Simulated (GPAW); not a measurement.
# How all numerical settings together moves the magnetism of zigzag Re chain, bond 2.672 A

Aim: see how far moments and order energies of zigzag Re chain, bond 2.672 A move with all numerical settings together, and what each rung costs.

Method: RPBE; plane waves with GPAW's PAW setups, scalar-relativistic, in GPAW 26.7.0.

### Step 1. The starting structure

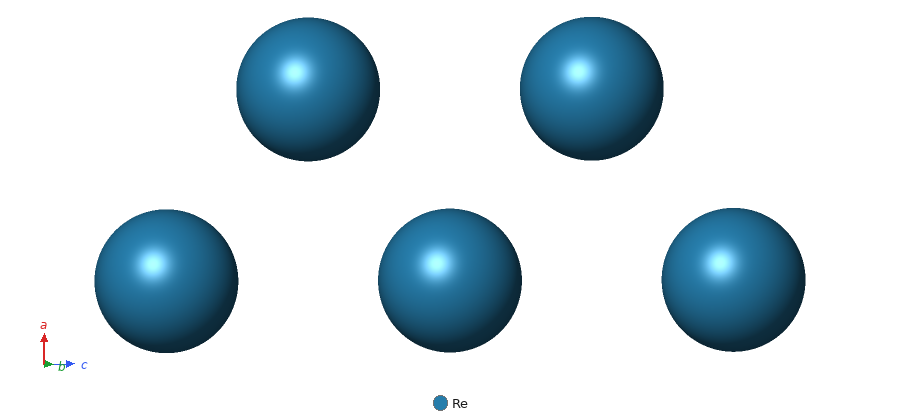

The cell as given, from the side, with the c axis across the page (rhenium blue). 1×1×2 cells are drawn. Some periodic images of atoms are drawn too.

The cell holds 2 atoms: 2 Re. Cell: a = 12.000 Å, b = 12.000 Å, c = 3.206 Å, α = 90.0°, β = 90.0°, γ = 90.0°. model lattice. Vacuum lies along a and b. The structure's axis is c.

### Step 2. Rung 1 (280 eV, mesh 1×1×4), start ferro ++

Several settings change at once from rung to rung, from a quick look to a careful run; the headings and inputs name them.

order1.py

```python
import json
import numpy as np
from ase import Atoms
from ase.parallel import paropen, parprint
from gpaw import GPAW

atoms = Atoms(['Re', 'Re'],
    cell=[[12.0, 0.0, 0.0],
         [0.0, 12.0, 0.0],
         [0.0, 0.0, 3.2064]],
    scaled_positions=[[0.41093333, 0.5, 0.0],
         [0.58906667, 0.5, 0.5]],
    pbc=True,
    magmoms=[1.0, 1.0])
atoms.calc = GPAW(mode={'name': 'pw', 'ecut': 280},
    xc='RPBE',
    kpts={'size': (1, 1, 4), 'gamma': True},
    occupations={'name': 'fermi-dirac', 'width': 0.2},
    convergence={'density': 1e-05, 'energy': 1e-05},
    maxiter=200,
    symmetry={'tolerance': 1e-4},
    txt='order1.txt')
e = atoms.get_potential_energy(force_consistent=True)
res = {'free_energy': e, 'energy_sigma0': atoms.get_potential_energy(), 'fermi_energy': atoms.calc.get_fermi_level()}
res['moments'] = atoms.get_magnetic_moments().tolist()
res['total'] = atoms.get_magnetic_moment()
parprint('site moments (muB):', np.round(res['moments'], 3))
parprint(f"total moment: {res['total']:.3f} muB")
parprint(f'free energy: {e:.6f} eV')
atoms.calc.write('order1.gpw')
with paropen('results.json', 'w') as f:
    json.dump(res, f)
```

On the command line:

```bash
> OMP_NUM_THREADS=1 python3 order1.py > order1.log
```

Numbers of over 12 decimals in the logs are rounded to 6 here.

What it wrote:

```text
site moments (muB): [1.568 1.568]
total moment: 4.301 muB
free energy: -12.669171 eV

--- order1.txt ---
Input parameters:
  mode=PW(ecut=280),
  convergence={'density': 1e-05, 'energy': 1e-05},
  kpts=MonkhorstPack(size=(1, 1, 4), gamma=True),
  maxiter=200,
  occupations=Occupations(name='fermi-dirac', width=0.2),
  symmetry=Symmetry(tolerance=0.0001),
  xc=XC(name='RPBE')

Diagonalizing LCAO Hamiltonian
Converting LCAO to pw mode
        .----------------------------.
       /|                            |
      / |                            |
     /  |                            |
    /   .----------------------------.
   /   /                            /
  /   /               Re           /
 *   /                            /
 |  /           Re               /
 | /                            /
 |/                            /
 *----------------------------*

Atoms  # Å, Bohr magnetons
|   | symbol |        x |        y |        z |    initial magnetic moments |
|---|--------|----------|----------|----------|-----------------------------|
| 0 |     Re | 4.931200 | 6.000000 | 0.000000 | ( 0.0000,  0.0000,  1.0000) |
| 1 |     Re | 7.068800 | 6.000000 | 1.603200 | ( 0.0000,  0.0000,  1.0000) |

Unit cell  # Å
| periodic |         x |         y |        z |   lengths |    angles |
|----------|-----------|-----------|----------|-----------|-----------|
|      yes | 12.000000 |  0.000000 | 0.000000 | 12.000000 | 90.000000 |
|      yes |  0.000000 | 12.000000 | 0.000000 | 12.000000 | 90.000000 |
|      yes |  0.000000 |  0.000000 | 3.206400 |  3.206400 | 90.000000 |

Number of symmetries: 4

BZ-sampling:
  Number of BZ points: 4
  Number of IBZ points: 3

  Monkhorst-Pack size: [1, 1, 4]
  Monkhorst-Pack shift: [0.0, 0.0, 0.125]

Plane wave coefficients: 4925
Cutoff: 280.0 eV

Spin-components: 2 (collinear spins)
Bands:           21
Projectors:      12
Spin-degeneracy: 1
Datatype:        complex128

Parallelization:
  kpt:    1
  domain: 1
  band:   1

Density:
  Valence electrons: 26.0
  Components: 2
  Grid points: [48 48 14]
  Charge: 0.0  # |e|

Potential:
  Grid points: [48 48 14]

[... setups left out ...]
Reference energy: -907402.073655  # eV

eigensolver:
  PPCG
  Converge bands: occupied
  niter=2

density mixing:
  MSR1-Mixer
  Pratt-step length: 0.05
  Maximum mixing coefficient: 0.75
  Old densities: 10
  SVD Regularization: 0.005
  Good broyden scale: 1.0
  Trust region scale: 1.0
  Backstep threshold: 4.0
  History deletion threshold: 6.0
  Fourier metric: weight=20.0, sigma=0.015

occupation numbers:
  Fermi-Dirac:
    width: 0.2000  # eV

poisson solver:
  ecut: 2240.0  # eV

xc functional:
  name: RPBE with 2 nearest neighbor stencil

convergence criteria:
- Maximum integral of absolute [dens]ity change: 1e-05 electrons / valence electron
- Maximum [total energy] change in last 3 cyles: 1e-05 eV / valence electron
- Maximum integral of absolute [eigenst]ate change: 4e-08 eV^2 / valence electron
maximum number of iterations: 200

SCF iterations
|iter     |      energy | eigst |  dens |  magmom |
|---------|-------------|-------|-------|---------|
|iter:   1|       0s |  -12.945830 | -0.23 |       |  +2.0024|
|iter:   2|       1s |  -12.665755 | -1.98 | -0.96 |  +2.0045|
|iter:   3|       2s |  -12.039765 | -0.67 | -1.01 |  +2.1285|
|iter:   4|       3s |  -12.109953 | -2.25 | -1.39 |  +2.2939|
|iter:   5|       4s |  -12.348066 | -2.15 | -1.53 |  +2.5670|
|iter:   6|       4s |  -12.201248 | -2.25 | -1.15 |  +2.5901|
|iter:   7|       5s |  -12.265872 | -2.67 | -1.57 |  +2.9134|
|iter:   8|       6s |  -12.322101 | -2.73 | -1.62 |  +3.3579|
|iter:   9|       7s |  -12.366738 | -2.65 | -1.82 |  +3.8441|
|iter:  10|       8s |  -12.385260 | -3.13 | -1.96 |  +4.1375|
|iter:  11|       8s |  -12.393966 | -3.42 | -2.36 |  +4.3366|
|iter:  12|       9s |  -12.391209 | -4.25 | -2.78 |  +4.2654|
|iter:  13|      10s |  -12.392869 | -4.84 | -3.06 |  +4.3044|
|iter:  14|      11s |  -12.393049 | -5.37 | -3.49 |  +4.3080|
|iter:  15|      12s |  -12.392551 | -5.63 | -3.71 |  +4.2949|
|iter:  16|      12s |  -12.392765 | -6.35 | -3.91 |  +4.2999|
|iter:  17|      13s |  -12.392845 | -6.76 | -4.46 |  +4.3013|
|iter:  18|      14s |  -12.392826c| -7.29 | -4.88 |  +4.3008|
|iter:  19|      15s |  -12.392831c| -7.66c| -5.05c|  +4.3009|

Converged in 19 steps
Energy contributions relative to reference atoms: (reference = -907402.073655)

Energy contributions:
  Kinetic:         -25.543131
  Coulomb:          21.713483
  Zero:              0.033182
  External:          0.000000
  Xc:               -8.320026
  Entropy:          -0.552680
  Spinorbit:         0.000000
  ----------------------------
  Free energy:     -12.669171
  Extrapolated:    -12.392831

dipole moment: (0.000022, -0.000002, -10.904746)  # |e|*Ang

Total magnetic moment: (0.000000, 0.000000, 4.300886)

Local magnetic moments
|        x |        y |        z |
|----------|----------|----------|
| 0.000000 | 0.000000 | 1.567808 |  # Re   0
| 0.000000 | 0.000000 | 1.568431 |  # Re   1

Fermi level: -3.003
Eigenvalues  # (at kpt = [0.000, 0.000, 0.000])
| band index |      eig [eV] | occ [0-1] |      eig [eV] | occ [0-1] |
|------------|---------------|-----------|---------------|-----------|
|          0 |       -45.468 |     1.000 |       -44.598 |     1.000 |
|        ... |               |           |               |           |
|          6 |        -8.037 |     1.000 |        -7.452 |     1.000 |
|          7 |        -6.819 |     1.000 |        -6.020 |     1.000 |
|          8 |        -5.157 |     1.000 |        -4.102 |     0.996 |
|          9 |        -5.004 |     1.000 |        -4.037 |     0.994 |
|         10 |        -4.763 |     1.000 |        -3.090 |     0.607 |
|         11 |        -4.149 |     0.997 |        -2.636 |     0.137 |
|         12 |        -3.466 |     0.910 |        -2.239 |     0.021 |
|         13 |        -3.437 |     0.897 |        -2.193 |     0.017 |
|         14 |        -3.418 |     0.888 |        -1.969 |     0.006 |
|         15 |        -3.389 |     0.873 |        -1.547 |     0.001 |
|         16 |        -2.419 |     0.051 |        -1.121 |     0.000 |
|         17 |        -1.719 |     0.002 |        -0.839 |     0.000 |
|         18 |        -1.073 |     0.000 |        -0.242 |     0.000 |
|         19 |        -0.791 |     0.000 |        -0.059 |     0.000 |
|         20 |         1.087 |     0.000 |         1.211 |     0.000 |

No gap
No difference between direct/indirect transitions
```

Wall time 18 s (1 MPI rank of Intel Xeon Platinum 8488C (Sapphire Rapids), shared host); peak memory 0.22 GiB.

Spin moment in the augmentation sphere by atom:

```csv
atom,spin moment in the augmentation sphere (μB)
Re1,1.57
Re2,1.57
```

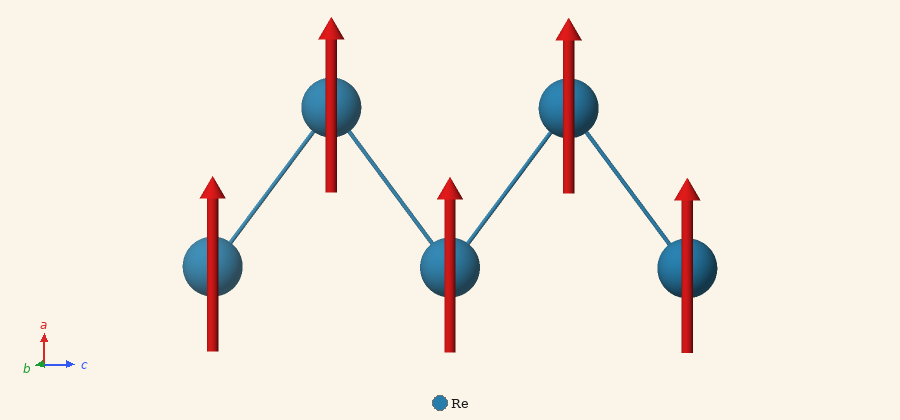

Spin moment in the augmentation sphere as arrows, the longest 1.57 μB. Up and down stand for the sign. Arrows give size and sign along the axis of quantisation, drawn up and down the page. 1×1×2 cells are drawn. Some periodic images of atoms are drawn too.

This step gave:

| Item | Value |
| --- | --- |
| magnetization | 4.301 μB |
| final state | ferromagnetic |

After 19 cycles the largest moment stands at 1.57 μB.

### Step 3. Rung 1 (280 eV, mesh 1×1×4), start antiferro +-

The second start gives the energy difference between the two end states, the quantity that is followed up the ladder.

order2.py is the script of step 2 with these lines changed:

```diff
@@ -13,3 +13,3 @@
     pbc=True,
-    magmoms=[1.0, 1.0])
+    magmoms=[1.0, -1.0])
 atoms.calc = GPAW(mode={'name': 'pw', 'ecut': 280},
@@ -21,3 +21,3 @@
     symmetry={'tolerance': 1e-4},
-    txt='order1.txt')
+    txt='order2.txt')
 e = atoms.get_potential_energy(force_consistent=True)
@@ -29,3 +29,3 @@
 parprint(f'free energy: {e:.6f} eV')
-atoms.calc.write('order1.gpw')
+atoms.calc.write('order2.gpw')
 with paropen('results.json', 'w') as f:
```

On the command line:

```bash
> OMP_NUM_THREADS=1 python3 order2.py > order2.log
```

What it wrote:

```text
site moments (muB): [ 2.065 -2.066]
total moment: -0.000 muB
free energy: -12.792590 eV

--- order2.txt ---
Input parameters:
  mode=PW(ecut=280),
  convergence={'density': 1e-05, 'energy': 1e-05},
  kpts=MonkhorstPack(size=(1, 1, 4), gamma=True),
  maxiter=200,
  occupations=Occupations(name='fermi-dirac', width=0.2),
  symmetry=Symmetry(tolerance=0.0001),
  xc=XC(name='RPBE')

Diagonalizing LCAO Hamiltonian
Converting LCAO to pw mode
        .----------------------------.
       /|                            |
      / |                            |
     /  |                            |
    /   .----------------------------.
   /   /                            /
  /   /               Re           /
 *   /                            /
 |  /           Re               /
 | /                            /
 |/                            /
 *----------------------------*

Atoms  # Å, Bohr magnetons
|   | symbol |        x |        y |        z |    initial magnetic moments |
|---|--------|----------|----------|----------|-----------------------------|
| 0 |     Re | 4.931200 | 6.000000 | 0.000000 | ( 0.0000,  0.0000,  1.0000) |
| 1 |     Re | 7.068800 | 6.000000 | 1.603200 | ( 0.0000,  0.0000, -1.0000) |

Number of symmetries: 4

BZ-sampling:
  Number of BZ points: 4
  Number of IBZ points: 3

  Monkhorst-Pack size: [1, 1, 4]
  Monkhorst-Pack shift: [0.0, 0.0, 0.125]

Plane wave coefficients: 4925
Cutoff: 280.0 eV

Spin-components: 2 (collinear spins)
Bands:           20
Projectors:      12
Spin-degeneracy: 1
Datatype:        complex128

Parallelization:
  kpt:    1
  domain: 1
  band:   1

Density:
[...]
|iter:  17|      13s |  -12.471395c| -6.72 | -4.44 |  -0.0002|
|iter:  18|      13s |  -12.471400c| -7.40 | -4.62 |  -0.0002|
|iter:  19|      14s |  -12.471401c| -7.69c| -4.90 |  -0.0002|
|iter:  20|      14s |  -12.471407c| -7.83c| -5.16c|  -0.0001|

Converged in 20 steps
Energy contributions relative to reference atoms: (reference = -907402.073655)

Energy contributions:
  Kinetic:         -19.915202
  Coulomb:          16.843569
  Zero:              0.009657
  External:          0.000000
  Xc:               -9.088248
  Entropy:          -0.642366
  Spinorbit:         0.000000
  ----------------------------
  Free energy:     -12.792590
  Extrapolated:    -12.471407

dipole moment: (0.000003, -0.000002, -10.909488)  # |e|*Ang

Total magnetic moment: (0.000000, 0.000000, -0.000147)

Local magnetic moments
|        x |        y |         z |
|----------|----------|-----------|
| 0.000000 | 0.000000 |  2.065490 |  # Re   0
| 0.000000 | 0.000000 | -2.065584 |  # Re   1

Fermi level: -2.735
Eigenvalues  # (at kpt = [0.000, 0.000, 0.000])
| band index |      eig [eV] | occ [0-1] |      eig [eV] | occ [0-1] |
|------------|---------------|-----------|---------------|-----------|
|          0 |       -45.717 |     1.000 |       -45.717 |     1.000 |
|        ... |               |           |               |           |
|          5 |       -44.075 |     1.000 |       -44.075 |     1.000 |
|          6 |        -7.825 |     1.000 |        -7.826 |     1.000 |
|          7 |        -6.458 |     1.000 |        -6.458 |     1.000 |
|          8 |        -5.055 |     1.000 |        -5.055 |     1.000 |
[...]
|         16 |        -1.308 |     0.001 |        -1.308 |     0.001 |
|         17 |        -1.282 |     0.001 |        -1.282 |     0.001 |
|         18 |        -0.523 |     0.000 |        -0.523 |     0.000 |
|         19 |        -0.449 |     0.000 |        -0.449 |     0.000 |

No gap
No difference between direct/indirect transitions
```

Wall time 18 s (1 MPI rank); peak memory 0.22 GiB.

Spin moment in the augmentation sphere by atom:

```csv
atom,spin moment in the augmentation sphere (μB)
Re1,2.07
Re2,-2.07
```

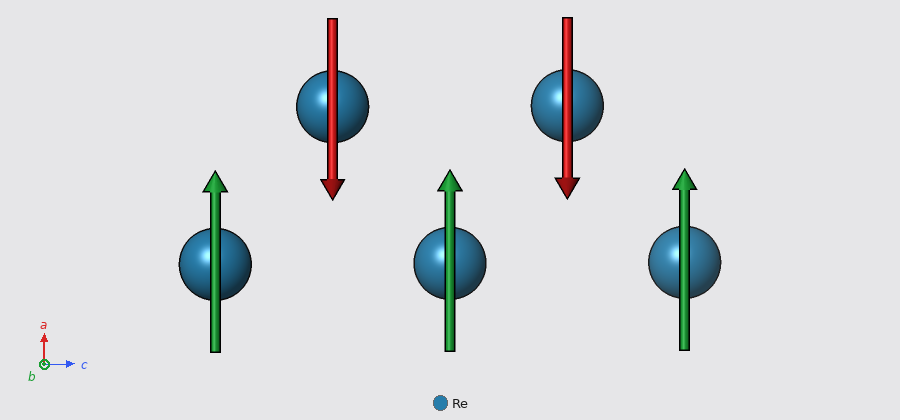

Spin moment in the augmentation sphere as arrows, the longest 2.07 μB. Up and down stand for the sign. Arrows give size and sign along the axis of quantisation, drawn up and down the page. The two directions have two colours. 1×1×2 cells are drawn. Some periodic images of atoms are drawn too.

Read from the output:

- magnetization: 0 μB
- final state: antiferromagnetic

This start lies -61.7 meV a seeded atom from the first; its largest moment is 2.07 μB.

### Step 4. Rung 2 (380 eV, mesh 1×1×6), start ferro ++

order1.py is the script of step 2 with these lines changed:

```diff
@@ -14,6 +14,6 @@
     magmoms=[1.0, 1.0])
-atoms.calc = GPAW(mode={'name': 'pw', 'ecut': 280},
+atoms.calc = GPAW(mode={'name': 'pw', 'ecut': 380},
     xc='RPBE',
-    kpts={'size': (1, 1, 4), 'gamma': True},
-    occupations={'name': 'fermi-dirac', 'width': 0.2},
+    kpts={'size': (1, 1, 6), 'gamma': True},
+    occupations={'name': 'fermi-dirac', 'width': 0.15},
     convergence={'density': 1e-05, 'energy': 1e-05},
```

On the command line:

```bash
> OMP_NUM_THREADS=1 python3 order1.py > order1.log
```

What it wrote:

```text
site moments (muB): [1.675 1.676]
total moment: 4.589 muB
free energy: -12.715784 eV

--- order1.txt ---
Input parameters:
  mode=PW(ecut=380),
  convergence={'density': 1e-05, 'energy': 1e-05},
  kpts=MonkhorstPack(size=(1, 1, 6), gamma=True),
  maxiter=200,
  occupations=Occupations(name='fermi-dirac', width=0.15),
  symmetry=Symmetry(tolerance=0.0001),
  xc=XC(name='RPBE')

Diagonalizing LCAO Hamiltonian
[...]
|          8 |        -5.153 |     1.000 |        -4.045 |     0.999 |
|          9 |        -5.027 |     1.000 |        -3.955 |     0.999 |
[...]
|         17 |        -1.731 |     0.000 |        -0.790 |     0.000 |
|         18 |        -1.051 |     0.000 |        -0.193 |     0.000 |
|         19 |        -0.767 |     0.000 |         0.017 |     0.000 |
|         20 |         1.075 |     0.000 |         1.804 |     0.000 |

No gap
No difference between direct/indirect transitions


[key lines of the parts left out:]
Free energy:     -12.715784
Converged in 21 steps
dipole moment: (0.000011, -0.000002, -10.904504)  # |e|*Ang
Fermi level: -2.980
```

Run time: 31 s. Hardware: 1 MPI rank; peak memory 0.27 GiB.

Read from the output:

```
magnetization  : 4.589 μB
final state    : ferromagnetic
largest moment : 1.676 μB
```

The largest moment moves by +0.11 μB from rung 1, at 1.7 times its CPU time.

### Step 5. Rung 2 (380 eV, mesh 1×1×6), start antiferro +-

order2.py is the script of step 3 with these lines changed:

```diff
@@ -14,6 +14,6 @@
     magmoms=[1.0, -1.0])
-atoms.calc = GPAW(mode={'name': 'pw', 'ecut': 280},
+atoms.calc = GPAW(mode={'name': 'pw', 'ecut': 380},
     xc='RPBE',
-    kpts={'size': (1, 1, 4), 'gamma': True},
-    occupations={'name': 'fermi-dirac', 'width': 0.2},
+    kpts={'size': (1, 1, 6), 'gamma': True},
+    occupations={'name': 'fermi-dirac', 'width': 0.15},
     convergence={'density': 1e-05, 'energy': 1e-05},
```

On the command line:

```bash
> OMP_NUM_THREADS=1 python3 order2.py > order2.log
```

What it wrote:

```text
site moments (muB): [ 2.242 -2.242]
total moment: -0.000 muB
free energy: -12.959434 eV

--- order2.txt ---
Input parameters:
  mode=PW(ecut=380),
  convergence={'density': 1e-05, 'energy': 1e-05},
  kpts=MonkhorstPack(size=(1, 1, 6), gamma=True),
  maxiter=200,
  occupations=Occupations(name='fermi-dirac', width=0.15),
  symmetry=Symmetry(tolerance=0.0001),
  xc=XC(name='RPBE')

Diagonalizing LCAO Hamiltonian
[...]
|          7 |        -6.441 |     1.000 |        -6.441 |     1.000 |
|          8 |        -5.115 |     1.000 |        -5.116 |     1.000 |
[...]
|         16 |        -1.283 |     0.000 |        -1.283 |     0.000 |
|         17 |        -1.264 |     0.000 |        -1.264 |     0.000 |
|         18 |        -0.491 |     0.000 |        -0.491 |     0.000 |
|         19 |        -0.417 |     0.000 |        -0.417 |     0.000 |

No gap
No difference between direct/indirect transitions


[key lines of the parts left out:]
Free energy:     -12.959434
Converged in 22 steps
dipole moment: (0.000003, -0.000002, -10.914671)  # |e|*Ang
Fermi level: -2.704
```

It took 31 s on 1 MPI rank; peak memory 0.27 GiB.

Read from the output:

* magnetization: 0 μB
* final state: antiferromagnetic
* largest moment: 2.242 μB

This start lies -121.8 meV a seeded atom from the first, a change of -60.1 meV since rung 1; its largest moment is 2.24 μB.

### Step 6. Rung 3 (500 eV, mesh 1×1×8), start ferro ++

order1.py is the script of step 4 with these lines changed:

```diff
@@ -14,6 +14,6 @@
     magmoms=[1.0, 1.0])
-atoms.calc = GPAW(mode={'name': 'pw', 'ecut': 380},
+atoms.calc = GPAW(mode={'name': 'pw', 'ecut': 500},
     xc='RPBE',
-    kpts={'size': (1, 1, 6), 'gamma': True},
-    occupations={'name': 'fermi-dirac', 'width': 0.15},
+    kpts={'size': (1, 1, 8), 'gamma': True},
+    occupations={'name': 'fermi-dirac', 'width': 0.1},
     convergence={'density': 1e-05, 'energy': 1e-05},
```

On the command line:

```bash
> OMP_NUM_THREADS=1 python3 order1.py > order1.log
```

What it wrote:

```text
site moments (muB): [1.884 1.884]
total moment: 5.211 muB
free energy: -12.708109 eV

--- order1.txt ---
Input parameters:
  mode=PW(ecut=500),
  convergence={'density': 1e-05, 'energy': 1e-05},
  kpts=MonkhorstPack(size=(1, 1, 8), gamma=True),
  maxiter=200,
  occupations=Occupations(name='fermi-dirac', width=0.1),
  symmetry=Symmetry(tolerance=0.0001),
  xc=XC(name='RPBE')

Diagonalizing LCAO Hamiltonian
[...]
|          7 |        -6.898 |     1.000 |        -5.829 |     1.000 |
|          8 |        -5.191 |     1.000 |        -3.984 |     1.000 |
[...]
|         17 |        -1.779 |     0.000 |        -0.760 |     0.000 |
|         18 |        -1.122 |     0.000 |        -0.087 |     0.000 |
|         19 |        -0.795 |     0.000 |         0.136 |     0.000 |
|         20 |         1.052 |     0.000 |         1.877 |     0.000 |

No gap
No difference between direct/indirect transitions


[key lines of the parts left out:]
Free energy:     -12.708109
Converged in 22 steps
dipole moment: (0.000001, -0.000002, -10.904449)  # |e|*Ang
Fermi level: -2.973
```

It took 66 s on 1 MPI rank; peak memory 0.37 GiB.

This step gave:

```
magnetization  : 5.211 μB
final state    : ferromagnetic
largest moment : 1.884 μB
```

The largest moment moves by +0.21 μB from rung 2, at 2.1 times its CPU time.

(Part 1 of 2 ends here.)

[Logs and program files are shortened in this print: banners, set-up blocks, solver, clock and traceback lines can be left out without a mark of their own.]

[Logs are printed without paths, hosts, clocks, repeated set-up lines and the standing remarks that a program may print on its own settings, such as how far it seeks lower states.]

[Hosts, paths, dates, database ids (printed as entryN), source tags and the programs' standing remarks are cut or masked in the printed files.]

[Where a cell is said to come from a database of computed structures, the database is the Materials Project.]
